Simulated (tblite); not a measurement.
# C$_{3}$H$_{13}$PSi$_{3}$: frequency calculation

- system: C$_{3}$H$_{13}$PSi$_{3}$
- method: GFN2-xTB harmonic vibrations, gas phase (tblite 0.8.0)

It belongs to a series of runs on one base structure; here: H on Si replaced by isopropenyl.

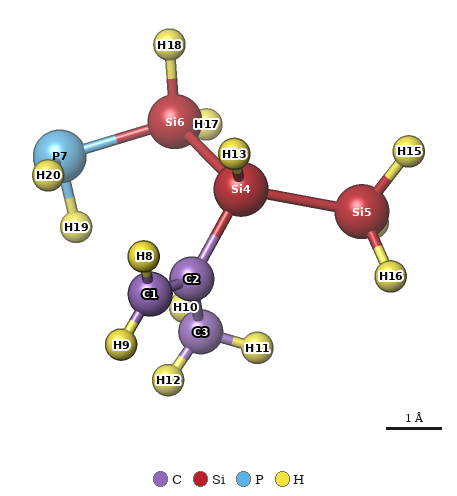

Fig. 1: The structure as given in the input (ball-and-stick view, seen at a tilt; atoms are numbered from 1 in the order of the input).

**Input file**
```
{"job": {"kind": "ir", "xc": "GFN2-xTB", "basis": "xTB"}, "charge": 0, "multiplicity": 1}
C     -0.782556    -1.165287    -1.954188
C     -0.760879    -0.542251    -0.784182
C     -1.590461    -1.021370     0.369280
Si     0.348449     0.963679    -0.442442
Si    -0.938824     2.656310     0.503890
Si     2.156762     0.182043     0.832642
P      2.534970    -2.025077     0.709137
H     -0.191267    -0.824401    -2.787849
H     -1.393426    -2.037794    -2.136118
H     -0.957966    -1.233825     1.232332
H     -2.300437    -0.249738     0.667877
H     -2.143525    -1.924130     0.115184
H      0.852311     1.368446    -1.773713
H     -1.062872     2.497442     1.956301
H     -0.358733     3.979456     0.271164
H     -2.307518     2.701600    -0.019206
H      1.996336     0.441477     2.272191
H      3.441176     0.785296     0.454609
H      1.273554    -2.397662     1.131523
H      2.179758    -2.143536    -0.621467
```

The first line tells a small driver script what to run in tblite; the rest is the geometry in Å.

Run on 1 CPU thread, shared host.

Command:
```bash
OMP_NUM_THREADS=1 python <driver script> task.json out
```

**The program's output**
```
mode    cm-1     km/mol
  1     -19.3      0.23
  2      33.4      0.40
  3      50.6      0.19
  4      61.0      3.66
  5      83.6      7.13
  6      90.0      1.53
  7     110.0      0.25
  8     125.1      1.24
  9     139.2      0.68
 10     270.8      8.27
 11     322.1     20.11
 12     349.6      6.89
 13     380.2      7.76
 14     390.6     34.80
 15     429.9     21.51
 16     444.2     12.02
 17     467.0      8.64
 18     498.7      3.78
 19     524.9     17.55
 20     571.2    672.92
 21     608.1     32.85
 22     620.5     53.21
 23     656.4     78.76
 24     679.4     23.50
 25     719.7     68.37
 26     727.6    173.62
 27     778.4    371.66
 28     795.8    252.08
 29     811.7    212.62
 30     821.7    122.83
 31     905.9     23.61
 32     960.5      5.82
 33    1008.7      5.17
 34    1038.0      0.16
 35    1151.8     11.83
 36    1206.5      1.44
 37    1401.5      9.11
 38    1423.8      0.30
 39    1483.9      6.23
 40    1488.4      0.66
 41    1679.4      3.34
 42    2090.5    189.66
 43    2167.7    216.88
 44    2193.0    171.16
 45    2225.8    404.62
 46    2231.3    235.21
 47    2251.8    274.07
 48    2306.5    182.74
 49    2394.1    150.60
 50    2982.3     32.79
 51    3000.3     23.46
 52    3020.1     24.75
 53    3062.0     49.45
 54    3105.4     31.86
```

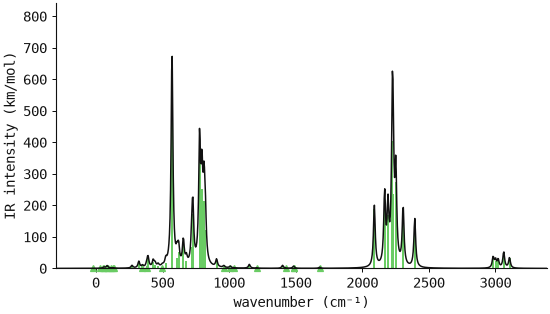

Fig. 2: Harmonic infrared spectrum, unscaled: sticks (degenerate modes added up, dark ones marked on the axis) with a Lorentzian envelope of 16 cm⁻¹ full width, scaled to the tallest stick; imaginary modes are drawn at negative wavenumbers. 54 modes from 19i to 3105 cm⁻¹, 1 imaginary beyond 8i (19i cm⁻¹): not a clean minimum; so soft a mode can be a shallow saddle, an incomplete relaxation or noise of the force constants. The strongest line is at 571 cm⁻¹ (673 km/mol).

**Results in brief**

| quantity | value |
| --- | --- |
| outcome | converged |
| total energy | −563.1138 eV |
| zero-point energy | 84.8320 kcal/mol |
| wall time | 2 s |
| peak memory | 0.18 GiB |

Hardware used: one thread of Arm Neoverse N1. The machine was shared with other jobs.
